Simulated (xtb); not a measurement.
# CH5F2Si2 (SMILES F[SiH](F)C[SiH2]), step by step

Aim: an optimisation with harmonic vibrations (doublet CH5F2Si2, GFN2-xTB), then an optimisation with harmonic vibrations (singlet AlH2OF, GFN2-xTB), then an optimisation with harmonic vibrations (doublet CH7AlF3OSi2, GFN2-xTB) of CH5F2Si2 and its partners. 

Program for the calculation: xtb 6.7.1 later snapshot.

### Step 1. Starting point

CH5F2Si2 has 10 atoms, charge 0, and is taken as a doublet. As SMILES, `F[SiH](F)C[SiH2]`. The coordinates come from a GFN2-xTB relaxation. This is one conformer, not always the lowest. The run starts from this shape.

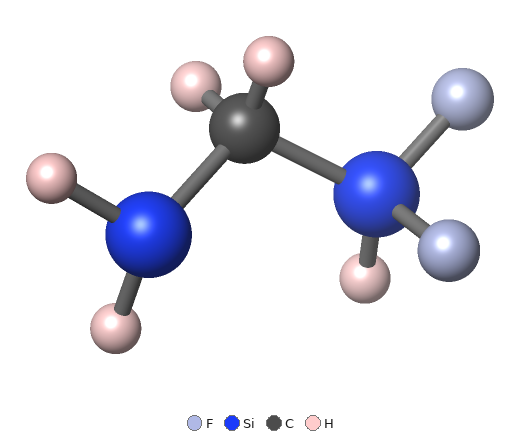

The structure, seen from a chosen angle (fluorine light blue, silicon blue, carbon dark grey, hydrogen pink).

### Step 2. An optimisation with harmonic vibrations at GFN2-xTB (run 1)

geom.xyz

```xyz
10

F     -2.58153000     0.18432000     0.95947000
Si    -1.29517000     0.59474000     0.09441000
F     -0.92193000     2.02362000     0.71414000
C      0.13467000    -0.58959000     0.38452000
Si     1.76616000    -0.01785000    -0.41822000
H     -1.75544000     0.81250000    -1.25609000
H      0.28920000    -0.70838000     1.45850000
H     -0.12003000    -1.57992000     0.00191000
H      1.61725000     0.19900000    -1.85411000
H      2.86680000    -0.91844000    -0.08452000
```

Command:

```
$ xtb geom.xyz --ohess tight --gfn 2 -u 1 -P 1 > xtb.out 2> xtb.err
```

Standard output:

```text
* xtb version 6.7.1
[...]
          :  # basis functions                  37          :
[...]
          :  # electrons                        31          :
[...]
          :  Hamiltonian                  GFN2-xTB          :
[...]
          :  net charge                          0          :
          :  unpaired electrons                  1          :
[...]
   *** convergence criteria satisfied after 13 iterations ***
[...]
   *** GEOMETRY OPTIMIZATION CONVERGED AFTER 1 ITERATIONS ***
[...]
   *** convergence criteria satisfied after 3 iterations ***
[...]
         ::                     SUMMARY                     ::
         :::::::::::::::::::::::::::::::::::::::::::::::::::::
         :: total energy             -17.672817644750 Eh    ::
         :: gradient norm              0.000268295629 Eh/a0 ::
         :: HOMO-LUMO gap              2.778185176637 eV    ::
         ::.................................................::
         :: SCC energy               -17.785625608395 Eh    ::
         :: -> isotropic ES            0.046664932690 Eh    ::
         :: -> anisotropic ES         -0.000055301807 Eh    ::
         :: -> anisotropic XC          0.001814730231 Eh    ::
         :: -> dispersion             -0.006578276449 Eh    ::
         :: repulsion energy           0.112807963645 Eh    ::
         :: add. restraining           0.000000000000 Eh    ::
         :: total charge              -0.000000000000 e     ::
         :::::::::::::::::::::::::::::::::::::::::::::::::::::
[...]
        16        1.0000           -0.2856564              -7.7731 (HOMO)
        17                         -0.1835600              -4.9949 (LUMO)
[...]
     #   Z          covCN         q      C6AA      α(0)
     1   9          0.705    -0.268    11.978     4.087
     2  14          3.277     0.618   120.503    22.465
     3   9          0.705    -0.273    12.024     4.094
     4   6          3.600    -0.243    26.099     7.390
     5  14          2.778     0.336   181.843    29.609
     6   1          0.923    -0.060     4.344     3.259
     7   1          0.924     0.041     2.435     2.440
     8   1          0.924     0.018     2.761     2.598
     9   1          0.919    -0.089     5.185     3.561
    10   1          0.919    -0.080     4.919     3.469
[...]
molecular dipole:
                 x           y           z       tot (Debye)
 q only:        0.843      -0.278      -0.607
   full:        0.576      -0.668      -0.628       2.753
molecular quadrupole (traceless):
[...]
 projected vibrational frequencies (cm⁻¹)
eigval :       -0.00    -0.00    -0.00     0.00     0.00     0.00
eigval :       40.05   101.83   118.71   194.32   227.23   261.45
eigval :      492.82   512.51   617.74   651.09   692.41   710.99
eigval :      751.76   789.98   857.24   870.00  1006.13  1128.35
eigval :     1438.61  2269.44  2285.83  2429.69  2948.23  2970.75
 reduced masses (amu)
    1:      5.97    2:      8.02    3:      9.70    4:     13.35    5:      7.00    6:      9.47
    7:      3.51    8:      2.50    9:      1.54   10:     10.41   11:      4.50   12:      8.31
[...]
          | TOTAL ENERGY              -17.672817644750 Eh   |
          | TOTAL ENTHALPY            -17.608365696925 Eh   |
          | TOTAL FREE ENERGY         -17.650007971858 Eh   |
          | GRADIENT NORM               0.000268290664 Eh/α |
[...]
```

Standard error:

```text
normal termination of xtb
```

Wall time 0.24 s (1 thread of Arm Neoverse V2, shared host).

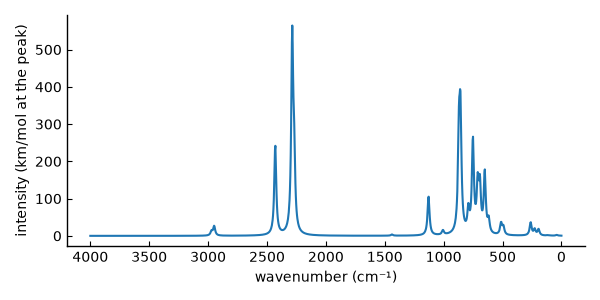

Harmonic infrared spectrum, unscaled, lines broadened by 10 cm⁻¹.

### Step 3. AlH2OF: an optimisation with harmonic vibrations at GFN2-xTB (run 2)

.CHRG

```
0
```

.UHF

```
0
```

start.xyz

```xyz
5

O     -1.02172000     0.32581000    -0.32727000
Al     0.47297000    -0.13911000     0.14410000
F      0.77878000    -1.56690000     0.91206000
H     -1.87114000     0.62867000    -0.61433000
H      1.64110000     0.75153000    -0.11456000
```

Command:

```
$ xtb start.xyz --gfn2 --ohess tight | tee run.log
```

Standard output:

```text
* xtb version 6.7.1
[...]
          :  # basis functions                  20          :
[...]
          :  # electrons                        18          :
[...]
          :  Hamiltonian                  GFN2-xTB          :
[...]
          :  net charge                          0          :
          :  unpaired electrons                  0          :
[...]
   *** convergence criteria satisfied after 12 iterations ***
[...]
   *** GEOMETRY OPTIMIZATION CONVERGED AFTER 1 ITERATIONS ***
[...]
   *** convergence criteria satisfied after 3 iterations ***
[...]
         ::                     SUMMARY                     ::
         :::::::::::::::::::::::::::::::::::::::::::::::::::::
         :: total energy             -11.047664750190 Eh    ::
         :: gradient norm              0.000467424322 Eh/a0 ::
         :: HOMO-LUMO gap              5.618183631225 eV    ::
         ::.................................................::
         :: SCC energy               -11.108365539908 Eh    ::
         :: -> isotropic ES            0.066780170414 Eh    ::
         :: -> anisotropic ES          0.004273135368 Eh    ::
         :: -> anisotropic XC         -0.005283662303 Eh    ::
         :: -> dispersion             -0.001325192757 Eh    ::
         :: repulsion energy           0.060700789718 Eh    ::
         :: add. restraining           0.000000000000 Eh    ::
         :: total charge               0.000000000000 e     ::
         :::::::::::::::::::::::::::::::::::::::::::::::::::::
[...]
         9        2.0000           -0.4450544             -12.1105 (HOMO)
        10                         -0.2385900              -6.4924 (LUMO)
[...]
     #   Z          covCN         q      C6AA      α(0)
     1   8          1.542    -0.451    21.948     6.320
     2  13          2.297     0.449   108.165    22.409
     3   9          0.672    -0.253    11.819     4.058
     4   1          0.807     0.324     0.653     1.269
     5   1          0.890    -0.068     4.585     3.351
[...]
molecular dipole:
                 x           y           z       tot (Debye)
 q only:       -0.457       0.642      -0.396
   full:       -0.558       0.700      -0.443       2.537
molecular quadrupole (traceless):
[...]
 projected vibrational frequencies (cm⁻¹)
eigval :       -0.00    -0.00    -0.00     0.00     0.00     0.00
eigval :      193.71   384.09   459.22   474.18   619.65   727.92
eigval :      944.09  2062.66  3772.26
 reduced masses (amu)
    1:      2.88    2:      8.77    3:     16.47    4:      7.78    5:     11.29    6:      8.48
    7:     10.85    8:      1.14    9:      1.46   10:      1.10   11:      1.06   12:     13.66
   13:     12.16   14:      1.04   15:      1.07
 IR intensities (km·mol⁻¹)
[...]
         ::                  THERMODYNAMIC                  ::
         :::::::::::::::::::::::::::::::::::::::::::::::::::::
         :: total free energy         -11.052034618764 Eh   ::
         ::.................................................::
         :: total energy              -11.047664750190 Eh   ::
         :: zero point energy           0.021956472162 Eh   ::
         :: G(RRHO) w/o ZPVE           -0.026326340736 Eh   ::
         :: G(RRHO) contrib.           -0.004369868574 Eh   ::
         :::::::::::::::::::::::::::::::::::::::::::::::::::::
[...]
          | TOTAL ENERGY              -11.047664750190 Eh   |
          | TOTAL ENTHALPY            -11.020238237077 Eh   |
          | TOTAL FREE ENERGY         -11.052034618764 Eh   |
          | GRADIENT NORM               0.000467439697 Eh/α |
[...]
```

Standard error:

```text
normal termination of xtb
```

It also wrote xtbopt.xyz:

```text
5
 energy: -11.047664750190 gnorm: 0.000467424322 xtb: 6.7.1
O           -1.02171943643538        0.32581477852052       -0.32726700216762
Al           0.47296977461843       -0.13911222496370        0.14409859181490
F            0.77877497942324       -1.56690248583035        0.91206001629443
H           -1.87113885268021        0.62867872505966       -0.61432456572071
H            1.64110353507392        0.75152120726622       -0.11456704018609
```

Run time: 0.05 s. Hardware: 1 thread of Arm Neoverse V2, shared host.

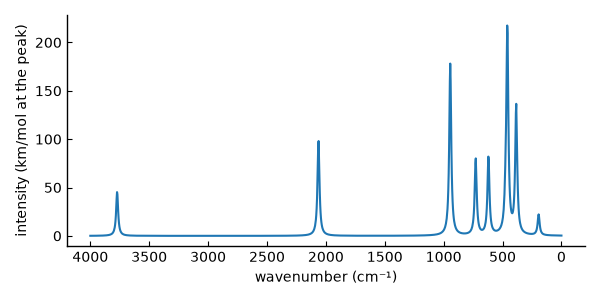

Harmonic infrared spectrum, unscaled, lines broadened by 10 cm⁻¹.

### Step 4. CH7AlF3OSi2: an optimisation with harmonic vibrations at GFN2-xTB (run 3)

struc.xyz

```xyz
15

F     -2.58153000     0.18432000     0.95947000
Si    -1.29517000     0.59474000     0.09441000
F     -0.92193000     2.02362000     0.71414000
C      0.13467000    -0.58959000     0.38452000
Si     1.76616000    -0.01785000    -0.41822000
H     -1.75544000     0.81250000    -1.25609000
H      0.28920000    -0.70838000     1.45850000
H     -0.12003000    -1.57992000     0.00191000
H      1.61725000     0.19900000    -1.85411000
H      2.86680000    -0.91844000    -0.08452000
O      2.43322000     1.73064000     3.09547000
Al     1.30827000     0.78632000     3.81323000
F     -0.19708000     1.32180000     4.22439000
H      3.10947000     2.24627000     2.68017000
H      1.62837000    -0.63562000     4.12993000
```

Command:

```
$ xtb struc.xyz -u 1 --gfn2 --ohess tight -P 1 | tee out.txt
```

Standard output:

```text
* xtb version 6.7.1
[...]
          :  # basis functions                  57          :
[...]
          :  # electrons                        49          :
[...]
          :  Hamiltonian                  GFN2-xTB          :
[...]
          :  net charge                          0          :
          :  unpaired electrons                  1          :
[...]
   *** convergence criteria satisfied after 14 iterations ***
[...]
   *** GEOMETRY OPTIMIZATION CONVERGED AFTER 142 ITERATIONS ***
[...]
   *** convergence criteria satisfied after 3 iterations ***
[...]
         ::                     SUMMARY                     ::
         :::::::::::::::::::::::::::::::::::::::::::::::::::::
         :: total energy             -28.769604894662 Eh    ::
         :: gradient norm              0.000280700380 Eh/a0 ::
         :: HOMO-LUMO gap              3.261898283803 eV    ::
         ::.................................................::
         :: SCC energy               -28.938943329526 Eh    ::
         :: -> isotropic ES            0.128015460576 Eh    ::
         :: -> anisotropic ES          0.001651055956 Eh    ::
         :: -> anisotropic XC         -0.003039948612 Eh    ::
         :: -> dispersion             -0.010466861229 Eh    ::
         :: repulsion energy           0.169338434864 Eh    ::
         :: add. restraining           0.000000000000 Eh    ::
         :: total charge              -0.000000000000 e     ::
         :::::::::::::::::::::::::::::::::::::::::::::::::::::
[...]
        25        1.0000           -0.3401883              -9.2570 (HOMO)
        26                         -0.2203157              -5.9951 (LUMO)
[...]
     #   Z          covCN         q      C6AA      α(0)
     1   9          0.705    -0.266    11.950     4.082
     2  14          3.280     0.621   119.989    22.398
     3   9          0.705    -0.267    11.965     4.084
     4   6          3.599    -0.257    26.442     7.440
     5  14          3.619     0.497    97.922    18.992
     6   1          0.923    -0.030     3.634     2.981
     7   1          0.925     0.062     2.171     2.304
     8   1          0.925     0.055     2.254     2.348
     9   1          0.915    -0.041     3.883     3.082
    10   1          0.915    -0.056     4.233     3.218
    11   8          1.542    -0.497    22.919     6.458
    12  13          3.138     0.327    94.296    19.788
    13   9          0.672    -0.317    12.533     4.179
    14   1          0.807     0.297     0.731     1.343
[...]
molecular dipole:
                 x           y           z       tot (Debye)
 q only:       -0.166       0.098      -0.969
   full:       -0.053      -0.053      -0.611       1.565
molecular quadrupole (traceless):
[...]
 projected vibrational frequencies (cm⁻¹)
eigval :       -0.00    -0.00     0.00     0.00     0.00     0.00
eigval :       15.57    27.99    44.18    49.51    91.82   108.45
Molecule has no symmetry elements
It seems to be the C1 point group
eigval :      148.33   174.42   196.16   229.38   281.40   294.36
eigval :      324.75   431.13   451.99   470.56   511.85   590.52
eigval :      601.90   606.56   611.66   687.13   690.83   696.78
eigval :      748.41   776.71   864.35   871.49   896.40   995.34
[...]
          | TOTAL ENERGY              -28.769604894669 Eh   |
          | TOTAL ENTHALPY            -28.676584911939 Eh   |
          | TOTAL FREE ENERGY         -28.732047359027 Eh   |
          | GRADIENT NORM               0.000280896565 Eh/α |
[...]
```

Standard error:

```text
normal termination of xtb
```

Wall time 2 s (1 thread of Arm Neoverse V2, shared host).

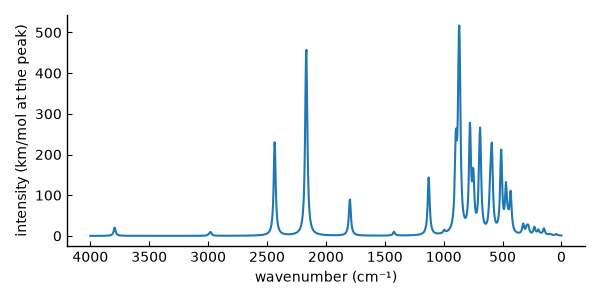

Harmonic infrared spectrum, unscaled, lines broadened by 10 cm⁻¹.

### Step 5. Outcome

| quantity | value |
| --- | --- |
| run 1, GFN2-xTB: total energy at the end | -17.67282 Eh |
| run 1, GFN2-xTB: dipole moment | 2.75 D |
| run 1, GFN2-xTB: HOMO energy (partly filled) | -7.77 eV |
| run 1, GFN2-xTB: LUMO energy | -4.99 eV |
| run 1, GFN2-xTB: dispersion energy | -17.27 kJ/mol |
| run 1, GFN2-xTB: mean polarisability (D4 model) | 83.0 bohr³ |
| run 1, GFN2-xTB: lowest harmonic wavenumber | 40 cm⁻¹ |
| run 1, GFN2-xTB: highest harmonic wavenumber | 2971 cm⁻¹ |
| run 1, GFN2-xTB: zero-point energy | 145.7 kJ/mol |
| AlH2OF: total energy at the end | -11.04766 Eh |
| AlH2OF: dipole moment | 2.54 D |
| AlH2OF: HOMO energy | -12.11 eV |
| AlH2OF: LUMO energy | -6.49 eV |
| AlH2OF: HOMO–LUMO gap | 5.62 eV |
| AlH2OF: dispersion energy | -3.48 kJ/mol |
| AlH2OF: mean polarisability (D4 model) | 37.4 bohr³ |
| AlH2OF: lowest harmonic wavenumber | 194 cm⁻¹ |
| AlH2OF: highest harmonic wavenumber | 3772 cm⁻¹ |
| AlH2OF: zero-point energy | 57.6 kJ/mol |
| CH7AlF3OSi2: total energy at the end | -28.76960 Eh |
| CH7AlF3OSi2: dipole moment | 1.56 D |
| CH7AlF3OSi2: HOMO energy (partly filled) | -9.26 eV |
| CH7AlF3OSi2: LUMO energy | -6.00 eV |
| CH7AlF3OSi2: dispersion energy | -27.48 kJ/mol |
| CH7AlF3OSi2: mean polarisability (D4 model) | 106.7 bohr³ |
| CH7AlF3OSi2: lowest harmonic wavenumber | 16 cm⁻¹ |

All 24 modes (run 1, GFN2-xTB) are real, so the shape is a minimum at this level. Mulliken charges (run 1, GFN2-xTB) run from -0.27 on F3 to +0.62 on Si2. All 9 modes (AlH2OF) are real, so the shape is a minimum at this level. All 39 modes (CH7AlF3OSi2) are real, though the softest (16 cm⁻¹) is within numerical noise.
